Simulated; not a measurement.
# KMo2: one candidate of a structure search, part 3 of 3

Aim: relax a trial structure of KMo2 and see where it ends, then test the end with a random kick.

DFT PBE, scalar-relativistic, plane waves, PAW. The steps go on from the part before.

## (8) Kicked and relaxed without symmetry

Atoms are moved at random (σ = 0.1 Å a coordinate) and the cell is strained at random (σ = 1.5 % a component).

The input, input.yaml:

```yaml
crystal:
  lattice:
    - [3.2469779488, 0.0109495919, 0.0063662851]
    - [-1.6140063496, 2.7888496513, 2.55082e-05]
    - [0.031618535, 0.0184012566, 15.7456256981]
  atoms:
    - { symbol: K, position: [-0.0102585517, -0.0264380632, 0.000847729] }
    - { symbol: K, position: [-0.0066298223, 1.025395889, 0.4969164016] }
    - { symbol: Mo, position: [0.346113938, 0.6844833357, 0.1982096214] }
    - { symbol: Mo, position: [0.3573299316, 0.6601217433, 0.7006294575] }
    - { symbol: Mo, position: [0.6805119524, 0.3568818061, 0.2984605201] }
    - { symbol: Mo, position: [0.632932552, 0.299555289, 0.8049362704] }
basis:
  ecutwfc: 420
kpoints:
  mp_grid: { grid: [6, 6, 2] }
hamiltonian:
  xc: pbe
scf:
  occupations: { method: gaussian, width: 0.2 }
  lower_state_search: "off"
output:
  forces: true
  stress: true
  eigenvalues: true
relax:
  adjacent_minimum: "off"
  f_tol: 0.025
  max_steps: 60
  cell: { stress_tol: 0.25 }
```

Started as:

```console
dft run input.yaml --threads 1 --pin off --max-ram 2048MiB --backend cpu --events-out ev --progress --plain --runs-dir out
```

The log of the run:

```text
Warning: RAYON_NUM_THREADS=1 ignored (pool sized by the plan → 1); use --threads N
Engine: dft, x86_64-unknown-linux-gnu
Pseudopotentials: kind: paw
Pseudopotential: K, paw, valence charge 9, recommended cutoff 420 eV (normal), K.paw
Pseudopotential: Mo, paw, valence charge 14, recommended cutoff 420 eV (normal), Mo.paw
Functional definition: PBE
  parameter kappa = 0.804
  parameter beta = 0.06672455060314922
  exchange = pbe_x(kappa = kappa, mu = beta*pi^2/3)
  correlation = pbe_c(beta = beta)
Crystal: 6 atoms, lattice volume = 142.859 Å³
Basis set: ecut = 420 eV, 2825 PW (Γ), exchange–correlation on 48×48×216 points (8 copies of the dense FFT grid, shifted against one another)
Bands: 45, of which v1, the nominal top of the filled ones, is band 37 counted from 1 (36 counted from 0)
Symmetry: 1 space group operations
Space group: P1 (ITA 1), of the structure as read, at distance tolerance 5.2e-5 Å
k-points: 40 of 72 (time reversal used)
Non-local potential: K, projectors of the file, l = 0: 3, l = 1: 2, l = 2: 2
Non-local potential: Mo, projectors of the file, l = 0: 3, l = 1: 2, l = 2: 2, l = 3: 1
PAW form: soft (Blöchl's): semilocal exchange-correlation on the pseudo side does not see the compensation charge
PAW one-centre angular grid: K, 110 points (default); XC on 64 Gauss nodes
PAW one-centre angular grid: Mo, 590 points (default); XC on 64 Gauss nodes
Initial density: superposition of atomic densities (neutral atoms: chi_scale 0, normalization atom), corrected by the library's trained network
Initial wavefunctions: pseudopotential atomic-orbital guess
Functional: x = pbe(κ = 0.804, μ = 0.2195149727645171), c = pbe(β = 0.06672455060314922)
SCF iter   1: F=—  HF=-22893.879492 eV  |F-HF|=—  |Δ(HF+E_count)|=         —  Δρ=6.07e-3  dr2=5.61e-2  ethr=1.77e-3  ⟨swp⟩=5.9  Hψ=6508  notcnv=0
preconditioner: auto → Kerker (q_TF=auto, 2.445 Å⁻¹)  [metal: Δε(μ)=0.005 eV  Ē_g=7.777 eV  σ=0.200 eV  W_gap=0.01  n_scr=42 (ndim 8)  ℏωp=19.2 eV  f_vac=0.000  D(μ)=4.59/eV (n_scr^D=42)]
SCF iter   2: F=—  HF=-22893.879334 eV  |F-HF|=—  |Δ(HF+E_count)|=   1.58e-4  Δρ=3.23e-3  dr2=1.87e-2  ethr=7.59e-5  ⟨swp⟩=1.0  Hψ=2120  notcnv=0
SCF iter   3: F=—  HF=-22893.878981 eV  |F-HF|=—  |Δ(HF+E_count)|=   3.54e-4  Δρ=6.39e-4  dr2=1.80e-3  ethr=2.52e-5  ⟨swp⟩=1.0  Hψ=1742  notcnv=0
SCF iter   4: F=—  HF=-22893.878963 eV  |F-HF|=—  |Δ(HF+E_count)|=   1.81e-5  Δρ=1.69e-4  dr2=2.51e-4  ethr=2.43e-6  ⟨swp⟩=1.9  Hψ=1892  notcnv=0
SCF iter   5: F=—  HF=-22893.878947 eV  |F-HF|=—  |Δ(HF+E_count)|=   1.59e-5  Δρ=5.38e-5  dr2=2.09e-5  ethr=3.40e-7  ⟨swp⟩=2.0  Hψ=1884  notcnv=0
SCF iter   6: F=—  HF=-22893.878937 eV  |F-HF|=—  |Δ(HF+E_count)|=   9.84e-6  Δρ=1.85e-5  dr2=1.38e-6  ethr=2.83e-8  ⟨swp⟩=2.0  Hψ=1973  notcnv=0
SCF iter   7: F=—  HF=-22893.878937 eV  |F-HF|=—  |Δ(HF+E_count)|=   1.23e-7  Δρ=5.97e-6  dr2=1.13e-7  ethr=1.87e-9  ⟨swp⟩=2.0  Hψ=2439  notcnv=0
SCF iter   8: F=-22893.878937 eV  HF=-22893.878937 eV  |F-HF|=7.41e-9  |Δ(HF+E_count)|=   3.74e-9  Δρ=2.05e-6  dr2=1.49e-8  ethr=1.35e-10  ⟨swp⟩=9.2  Hψ=6543  notcnv=0
SCF 1 converged in 8 iterations: F = -22893.878937 eV  dr2 = 1.49e-8
relax step   1: F+E_penalty+E_count = -22893.87893688 eV  Δ(F+E_penalty+E_count) = +0.000e0 eV  max|allowed force component| = 7.296e-1 eV/Å  Δτ_max = 0.0000 Å  P = -1.113 GPa  Ω = 142.859 Å³  (8 SCF iters, dr2 threshold 1.00e-7 eV, accepted)
Crystal: 6 atoms, lattice volume = 140.683 Å³
Basis set: ecut = 420 eV, 2763 PW (Γ), exchange–correlation on 48×48×216 points (8 copies of the dense FFT grid, shifted against one another)
Initial density: handed on by an earlier stage of this run
Initial wavefunctions: those handed on with the density
SCF iter   1: F=—  HF=-22894.023372 eV  |F-HF|=—  |Δ(HF+E_count)|=         —  Δρ=1.41e-2  dr2=4.60e0  ethr=3.10e-3  ⟨swp⟩=7.2  Hψ=6141  notcnv=0
preconditioner: auto → Kerker (q_TF=auto, 2.451 Å⁻¹)  [metal: Δε(μ)=0.026 eV  Ē_g=7.922 eV  σ=0.200 eV  W_gap=0.07  n_scr=42 (ndim 8)  ℏωp=19.3 eV  f_vac=0.000  D(μ)=4.29/eV (n_scr^D=28)]
SCF iter   2: F=—  HF=-22893.944693 eV  |F-HF|=—  |Δ(HF+E_count)|=   7.87e-2  Δρ=7.23e-3  dr2=1.35e0  ethr=3.10e-3  ⟨swp⟩=1.0  Hψ=2120  notcnv=0  defer=3
SCF iter   3: F=—  HF=-22893.915986 eV  |F-HF|=—  |Δ(HF+E_count)|=   2.87e-2  Δρ=1.38e-3  dr2=1.25e-2  ethr=1.83e-3  ⟨swp⟩=1.0  Hψ=1729  notcnv=0  defer=3
SCF iter   4: F=—  HF=-22893.915464 eV  |F-HF|=—  |Δ(HF+E_count)|=   5.22e-4  Δρ=4.70e-4  dr2=4.46e-3  ethr=1.68e-5  ⟨swp⟩=1.4  Hψ=1757  notcnv=0  defer=3
SCF iter   5: F=—  HF=-22893.915332 eV  |F-HF|=—  |Δ(HF+E_count)|=   1.32e-4  Δρ=1.79e-4  dr2=6.02e-4  ethr=6.03e-6  ⟨swp⟩=1.0  Hψ=1729  notcnv=0  defer=3
SCF iter   6: F=—  HF=-22893.915299 eV  |F-HF|=—  |Δ(HF+E_count)|=   3.22e-5  Δρ=8.52e-5  dr2=4.13e-5  ethr=8.13e-7  ⟨swp⟩=1.2  Hψ=1749  notcnv=0  defer=3
SCF iter   7: F=—  HF=-22893.915224 eV  |F-HF|=—  |Δ(HF+E_count)|=   7.53e-5  Δρ=2.43e-5  dr2=3.96e-6  ethr=5.58e-8  ⟨swp⟩=2.0  Hψ=2216  notcnv=0  defer=1
SCF iter   8: F=-22893.915224 eV  HF=-22893.915224 eV  |F-HF|=1.52e-7  |Δ(HF+E_count)|=   4.00e-7  Δρ=6.78e-6  dr2=2.19e-7  ethr=8.11e-10  ⟨swp⟩=11.3  Hψ=8049  notcnv=0
SCF 2 converged in 8 iterations: F = -22893.915224 eV  dr2 = 2.19e-7
relax step   2: F+E_penalty+E_count = -22893.91522361 eV  Δ(F+E_penalty+E_count) = -3.629e-2 eV  max|allowed force component| = 4.966e-1 eV/Å  Δτ_max = 0.0935 Å  P = +1.438 GPa  Ω = 140.683 Å³  energy of the carried Pulay correction = +2.948e-4 eV  (8 SCF iters, dr2 threshold 6.00e-7 eV, accepted)
Crystal: 6 atoms, lattice volume = 142.226 Å³
Basis set: ecut = 420 eV, 2801 PW (Γ), exchange–correlation on 48×48×216 points (8 copies of the dense FFT grid, shifted against one another)
iter 1 solved again at ethr=8.67e-5 eV; its pass at ethr=3.10e-3 eV (dr2=6.42e-2 eV) is discarded
SCF iter   1: F=—  HF=-22893.934833 eV  |F-HF|=—  |Δ(HF+E_count)|=         —  Δρ=2.34e-3  dr2=6.34e-2  ethr=8.67e-5  ⟨swp⟩=1.1  Hψ=8173  notcnv=0
preconditioner: auto → Kerker (q_TF=auto, 2.447 Å⁻¹)  [metal: Δε(μ)=0.034 eV  Ē_g=7.855 eV  σ=0.200 eV  W_gap=0.10  n_scr=42 (ndim 8)  ℏωp=19.2 eV  f_vac=0.000  D(μ)=4.90/eV (n_scr^D=42)]
SCF iter   2: F=—  HF=-22893.933148 eV  |F-HF|=—  |Δ(HF+E_count)|=   1.68e-3  Δρ=1.26e-3  dr2=1.73e-2  ethr=8.57e-5  ⟨swp⟩=1.0  Hψ=1800  notcnv=0
SCF iter   3: F=—  HF=-22893.932386 eV  |F-HF|=—  |Δ(HF+E_count)|=   7.62e-4  Δρ=2.09e-4  dr2=2.78e-4  ethr=2.34e-5  ⟨swp⟩=1.1  Hψ=1802  notcnv=0
SCF iter   4: F=—  HF=-22893.932284 eV  |F-HF|=—  |Δ(HF+E_count)|=   1.01e-4  Δρ=6.46e-5  dr2=3.31e-5  ethr=3.76e-7  ⟨swp⟩=2.0  Hψ=1946  notcnv=0
SCF iter   5: F=—  HF=-22893.932280 eV  |F-HF|=—  |Δ(HF+E_count)|=   4.01e-6  Δρ=1.98e-5  dr2=9.78e-7  ethr=4.47e-8  ⟨swp⟩=2.0  Hψ=1999  notcnv=0
SCF iter   6: F=-22893.932280 eV  HF=-22893.932280 eV  |F-HF|=4.95e-8  |Δ(HF+E_count)|=   4.52e-8  Δρ=7.11e-6  dr2=1.36e-7  ethr=8.11e-10  ⟨swp⟩=8.6  Hψ=7220  notcnv=0
SCF 3 converged in 6 iterations: F = -22893.932280 eV  dr2 = 1.36e-7
relax step   3: F+E_penalty+E_count = -22893.93228031 eV  Δ(F+E_penalty+E_count) = -1.706e-2 eV  max|allowed force component| = 1.799e-1 eV/Å  Δτ_max = 0.0153 Å  P = +0.228 GPa  Ω = 142.226 Å³  energy of the carried Pulay correction = +8.530e-5 eV  (6 SCF iters, dr2 threshold 6.00e-7 eV, accepted)
Crystal: 6 atoms, lattice volume = 142.575 Å³
Basis set: ecut = 420 eV, 2805 PW (Γ), exchange–correlation on 48×48×216 points (8 copies of the dense FFT grid, shifted against one another)
iter 1 solved again at ethr=3.73e-5 eV; its pass at ethr=3.10e-3 eV (dr2=2.76e-2 eV) is discarded
SCF iter   1: F=—  HF=-22893.943717 eV  |F-HF|=—  |Δ(HF+E_count)|=         —  Δρ=4.40e-3  dr2=2.61e-2  ethr=3.73e-5  ⟨swp⟩=2.0  Hψ=7035  notcnv=0
preconditioner: auto → Kerker (q_TF=auto, 2.446 Å⁻¹)  [metal: Δε(μ)=0.008 eV  Ē_g=7.871 eV  σ=0.200 eV  W_gap=0.02  n_scr=42 (ndim 8)  ℏωp=19.2 eV  f_vac=0.000  D(μ)=4.95/eV (n_scr^D=42)]
SCF iter   2: F=—  HF=-22893.941705 eV  |F-HF|=—  |Δ(HF+E_count)|=   2.01e-3  Δρ=2.57e-3  dr2=8.83e-3  ethr=3.53e-5  ⟨swp⟩=1.0  Hψ=1800  notcnv=0
SCF iter   3: F=—  HF=-22893.940692 eV  |F-HF|=—  |Δ(HF+E_count)|=   1.01e-3  Δρ=2.77e-4  dr2=1.17e-4  ethr=1.19e-5  ⟨swp⟩=2.6  Hψ=2798  notcnv=0
SCF iter   4: F=—  HF=-22893.940636 eV  |F-HF|=—  |Δ(HF+E_count)|=   5.55e-5  Δρ=6.67e-5  dr2=1.38e-5  ethr=1.59e-7  ⟨swp⟩=2.2  Hψ=2800  notcnv=0
SCF iter   5: F=—  HF=-22893.940637 eV  |F-HF|=—  |Δ(HF+E_count)|=   4.25e-7  Δρ=1.95e-5  dr2=1.49e-6  ethr=1.86e-8  ⟨swp⟩=1.7  Hψ=1866  notcnv=0
SCF iter   6: F=-22893.940636 eV  HF=-22893.940637 eV  |F-HF|=5.71e-8  |Δ(HF+E_count)|=   5.44e-9  Δρ=6.55e-6  dr2=1.37e-7  ethr=8.11e-10  ⟨swp⟩=9.3  Hψ=7451  notcnv=0
SCF 4 converged in 6 iterations: F = -22893.940636 eV  dr2 = 1.37e-7
relax step   4: F+E_penalty+E_count = -22893.94063650 eV  Δ(F+E_penalty+E_count) = -8.356e-3 eV  max|allowed force component| = 5.494e-3 eV/Å  Δτ_max = 0.0419 Å  P = +0.015 GPa  Ω = 142.575 Å³  energy of the carried Pulay correction = +3.827e-5 eV  (6 SCF iters, dr2 threshold 6.00e-7 eV, accepted)
Initial wavefunctions: pseudopotential atomic-orbital guess (no wavefunctions were taken with the density)
iter 1 solved again at ethr=1.43e-6 eV; its pass at ethr=3.10e-3 eV (dr2=1.06e-3 eV) is discarded
SCF iter   1: F=—  HF=-22893.940645 eV  |F-HF|=—  |Δ(HF+E_count)|=         —  Δρ=4.07e-5  dr2=2.26e-7  ethr=1.43e-6  ⟨swp⟩=3.3  Hψ=10908  notcnv=0
eigensolver tolerance schedule: the retry pair's looser diagonalisation over-reported the residual by 4669.19 of it (diagonalisation noise at an unbounded share of the residual, at the tolerance the schedule requests for it); recorded, not acted on — ethr = c·dr2/N_el stays at c = 1.0e-1
preconditioner: auto → Kerker (q_TF=auto, 2.446 Å⁻¹)  [metal: Δε(μ)=0.080 eV  Ē_g=7.901 eV  σ=0.200 eV  W_gap=0.22  n_scr=42 (ndim 8)  ℏωp=19.2 eV  f_vac=0.000  D(μ)=5.00/eV (n_scr^D=42)]
SCF iter   2: F=—  HF=-22893.940589 eV  |F-HF|=—  |Δ(HF+E_count)|=   5.67e-5  Δρ=2.08e-5  dr2=9.93e-8  ethr=3.06e-10  ⟨swp⟩=2.4  Hψ=3187  notcnv=0
SCF iter   3: F=—  HF=-22893.940593 eV  |F-HF|=—  |Δ(HF+E_count)|=   4.54e-6  Δρ=2.21e-6  dr2=1.29e-8  ethr=1.34e-10  ⟨swp⟩=2.3  Hψ=2206  notcnv=0
iter 4 did not close the SCF: its close was put off for the readings that it lacked (scf_convergence_deferred on its scf_iter line)
SCF iter   4: F=-22893.940593 eV  HF=-22893.940593 eV  |F-HF|=3.16e-9  |Δ(HF+E_count)|=   1.93e-8  Δρ=8.51e-7  dr2=1.25e-9  ethr=1.74e-11  ⟨swp⟩=2.0  Hψ=2479  notcnv=0
iter 5 did not close the SCF: its close was put off for the readings that it lacked (scf_convergence_deferred on its scf_iter line)
SCF iter   5: F=-22893.940593 eV  HF=-22893.940593 eV  |F-HF|=1.09e-11  |Δ(HF+E_count)|=   3.81e-9  Δρ=2.18e-7  dr2=6.23e-11  ethr=1.69e-12  ⟨swp⟩=2.0  Hψ=2454  notcnv=0
SCF iter   6: F=-22893.940593 eV  HF=-22893.940593 eV  |F-HF|=7.28e-12  |Δ(HF+E_count)|=  3.64e-11  Δρ=5.30e-8  dr2=5.71e-12  ethr=1.00e-12  ⟨swp⟩=3.1  Hψ=4796  notcnv=0
SCF 5 converged in 6 iterations: F = -22893.940593 eV  dr2 = 5.71e-12
relax step   5: F+E_penalty+E_count = -22893.94059322 eV  Δ(F+E_penalty+E_count) = +4.328e-5 eV  max|allowed force component| = 5.507e-3 eV/Å  Δτ_max = 0.0000 Å  P = +0.015 GPa  Ω = 142.575 Å³  stress off target by 3.80e-2 GPa  SCF on the basis re-selected at this cell (its energy is not comparable with the rows above)  (6 SCF iters)
basis re-selected at this cell: Δ(F+E_penalty+E_count) = +4.328e-5 eV, ΔP = +0.001 GPa vs the last step (what re-selecting the basis moved, of the pressure what is left beyond the Pulay correction that the steps carried, after the strain that the cell walked since its last selection, with what the two solves' SCF thresholds leave and, on support functions, any second-order correction that the steps lacked; it is no measure of the basis error at this ecutwfc). This SCF's stress stands 3.80e-2 GPa from its target on what of the cell is left free (relax.cell.stress_tol is 2.50e-1 GPa) and its largest allowed force component is 5.51e-3 eV/Å (relax.f_tol is 2.50e-2 eV/Å): within both
SCF converged after 6 iterations
Free energy (F): -22893.940593 eV
Harris-Foulkes:  -22893.940593 eV  (|F-HF|=7.28e-12)
Internal energy: -22893.840690 eV  (E = F + TS)
E sigma→0 (E₀):  -22893.890642 eV
Entropy (-TS):   -0.099903 eV (-16.651 meV/atom)
Fermi energy:    11.753855 eV
--- Per-component energies (eV) ---
  E_band       = -822.159917
  E_kinetic    = 2270.615521
  E_local      = -7952.251798  (includes V_loc(G=0)·N_el)
  E_nonlocal   = 607.343488
  E_hartree    = 3064.664418
  E_xc         = -999.064485
  E_vxc        = -1238.811189  (∫ρ·V_xc dr)
  E_paw        = -14372.098366  (= ΣΔE_a)
  E_vpaw       = -638.384968  (= ΣTr[D̂ρ^β])
  E_aug_tail   = 0.000171  (compensation charges beyond the density's cutoff)
  E_ewald      = -5513.049639
  E_smearing   = -0.099903  (= −TS)
  E_closure    = -0.000000  (closes the sum)
  Σ components = -22893.940593   (vs F -22893.940593, Δ=0.00e0)
--- Forces (eV/Å), atoms counted from 1 ---
  atom   1  K      0.00205497     0.00427675    -0.00008821
  atom   2  K      0.00119572    -0.00403066     0.00032375
  atom   3  Mo     0.00139117     0.00211094     0.00036223
  atom   4  Mo    -0.00177023     0.00141177     0.00204342
  atom   5  Mo    -0.00260919    -0.00550668    -0.00124725
  atom   6  Mo    -0.00026259     0.00173797    -0.00139414
  max |Σ_I F_I| component: 1.96e-7 eV/Å
--- Stress (GPa, compression-positive) ---
        0.033502       0.003024      -0.009943
        0.003024       0.028624      -0.008840
       -0.009943      -0.008840      -0.015983
  P = ⅓ Tr σ = 0.0154 GPa (0.154 kbar)
--- Band table (eV; the first three rows and the last of 40) ---
  k-point 0: bands = ["-49.1757", "-49.1757", "-48.6397", "-48.6395", "-23.6304", "-23.6301", "-23.2263", "-23.2239", "-23.2187", "-23.2163", "-22.5374", "-22.5360", "-22.5318", "-22.5304", "-22.4541", "-22.4535", "-20.5506", "-20.5497", "-3.8954", "-3.8931", "-3.4178", "-3.4166", "-3.4161", "-3.4157", "6.5336", "6.7632", "7.6113", "7.6439", "9.0779", "9.5951", "9.5972", "9.5998", "9.6016", "9.8129", "9.8144", "9.8158", "9.8176", "10.1513", "10.6530", "11.8433", "13.3017", "13.6086", "14.0035", "14.0085", "14.0220"]
  k-point 1: bands = ["-49.1757", "-49.1757", "-48.6397", "-48.6395", "-23.6303", "-23.6303", "-23.2263", "-23.2239", "-23.2187", "-23.2163", "-22.5374", "-22.5360", "-22.5318", "-22.5304", "-22.4539", "-22.4537", "-20.5506", "-20.5498", "-3.8946", "-3.8939", "-3.4178", "-3.4166", "-3.4161", "-3.4157", "6.6380", "6.6382", "7.6315", "7.6316", "9.4685", "9.4685", "9.5958", "9.5977", "9.5993", "9.6010", "9.8131", "9.8143", "9.8160", "9.8174", "11.3782", "11.3788", "13.4780", "13.4796", "14.0068", "14.0115", "14.0189"]
  k-point 2: bands = ["-49.1374", "-49.1370", "-48.6643", "-48.6637", "-23.6521", "-23.6511", "-23.3873", "-23.3814", "-23.2820", "-23.2756", "-22.5390", "-22.5361", "-22.5129", "-22.5083", "-22.3895", "-22.3875", "-20.4916", "-20.4907", "-3.8251", "-3.8237", "-3.7860", "-3.7856", "-3.4939", "-3.4920", "7.2202", "7.4084", "8.0332", "8.0571", "8.9261", "9.1680", "9.2916", "9.3167", "9.7730", "9.7802", "10.3389", "10.3446", "10.3477", "11.0768", "11.2912", "12.3019", "13.2929", "13.2973", "13.9607", "13.9652", "13.9685"]
  k-point 39: bands = ["-48.9693", "-48.9678", "-48.7911", "-48.7897", "-23.8116", "-23.8083", "-23.6961", "-23.6955", "-23.4268", "-23.4252", "-22.4645", "-22.4633", "-22.4171", "-22.4170", "-22.4033", "-22.4004", "-20.3081", "-20.3073", "-4.7800", "-4.7782", "-3.7118", "-3.7116", "-3.6078", "-3.6072", "7.4439", "7.4454", "9.0497", "9.0503", "9.6547", "9.6571", "10.0728", "10.0777", "10.7942", "10.7970", "11.3062", "11.3190", "12.6460", "12.6656", "13.1610", "13.1743", "13.3620", "13.3700", "13.5488", "13.5525", "13.8151"]
--- Relaxed structure (4 steps of the walk, 4 accepted, 1 SCFs on fresh bases) ---
  F+E_penalty+E_count = -22893.94059322 eV   max|allowed force component| = 5.507e-3 eV/Å   (the final SCF, on the basis selected at the relaxed cell)
  cell:  # Å, volume = 142.5750 Å³
    - [3.223459712813376, 0.00021069569141131424, 0.0026746178245984505]
    - [-1.6115476181715085, 2.7909040671854437, 0.0005563285169629975]
    - [0.01325247748954178, 0.010809636027177496, 15.847486737463246]
  atoms:
    - { symbol: K, position: [-0.013303281519456877, -0.017981554751095644, -4.973541908030331e-6] }
    - { symbol: K, position: [0.006645328959135435, 1.016647517741299, 0.4999826726380368] }
    - { symbol: Mo, position: [0.33765491907455547, 0.6741838458105484, 0.19981425251652946] }
    - { symbol: Mo, position: [0.33315634124710336, 0.6602201844631829, 0.6997663109312198] }
    - { symbol: Mo, position: [0.6710704094502141, 0.3418127276573515, 0.30024277221435913] }
    - { symbol: Mo, position: [0.6647762827884487, 0.32511727897871406, 0.8001989652417634] }
```

Wall time 48 s (1 thread of Intel Xeon 6975P-C (Granite Rapids), shared host); peak memory 0.59 GiB.

Relaxation path:

| step | E - E(step 1) (eV/cell) | largest force component (eV/Å) | pressure (GPa) | volume (Å³) |
| --- | --- | --- | --- | --- |
| 1 | 0.0000 | 0.7296 | -1.11 | 142.86 |
| 2 | -0.0363 | 0.4966 | 1.44 | 140.68 |
| 3 | -0.0533 | 0.1799 | 0.23 | 142.23 |
| 4 | -0.0617 | 0.0055 | 0.01 | 142.58 |
| 5 | -0.0617 | 0.0055 | 0.02 | 142.58 |

Step 1 is the start. Step 5 repeats the geometry before it on a plane-wave basis chosen anew for that cell, so its energy need not be comparable with the rows above.

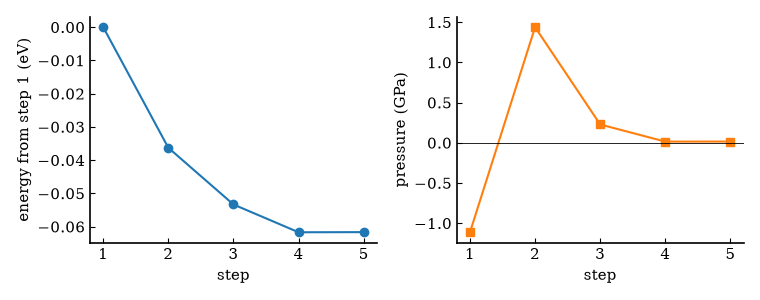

Energy and pressure along the relaxation.

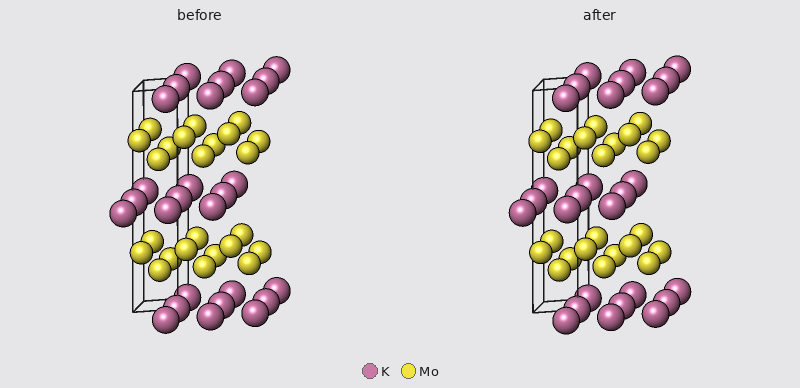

The structure before (left) and after (right) the relaxation, drawn at the same scale.

|  | before | after | change |
| --- | --- | --- | --- |
| a (Å) | 3.247 | 3.223 | -0.7 % |
| b (Å) | 3.222 | 3.223 | 0.0 % |
| c (Å) | 15.746 | 15.847 | +0.6 % |
| α (°) | 90.00 | 89.98 | 0.0 % |
| β (°) | 89.77 | 89.90 | +0.1 % |
| γ (°) | 119.87 | 120.00 | +0.1 % |
| volume (Å³/atom) | 23.81 | 23.76 | -0.2 % |
| shortest distance (Å) | 2.428 | 2.446 | +0.7 % |
| space group (0.01 Å) | P1 | P1 | same |

Against the unmoved cell on the same mesh the energy changed by -0.7 meV/atom and the volume by -0.6 %. At a tolerance of 0.1 Å, which suits this loose relaxation, its space group is C2/m.

## (9) Outcome

The summary covers parts 1 to 3. Changes of volume or cell count from the first structure of part 1.

| quantity | value |
| --- | --- |
| symmetry at the end (tolerance 0.05 Å) | space group P-3m1 (No. 164) |
| conventional cell | a = 3.219 Å, b = 3.219 Å, c = 7.994 Å, α = 90.00°, β = 90.00°, γ = 120.00° |
| volume | 23.91 Å³/atom |
| energy over the elements | +0.95 eV/atom |
| gap on the mesh | none (metal) |

The space group P-3m1 (No. 164) is kept, and the volume per atom shrinks by 28.0 % from the first guess. The formation energy is positive, so the separate elements lie lower. The kick test gives no clear verdict at this accuracy. Other magnetic orders were not searched.
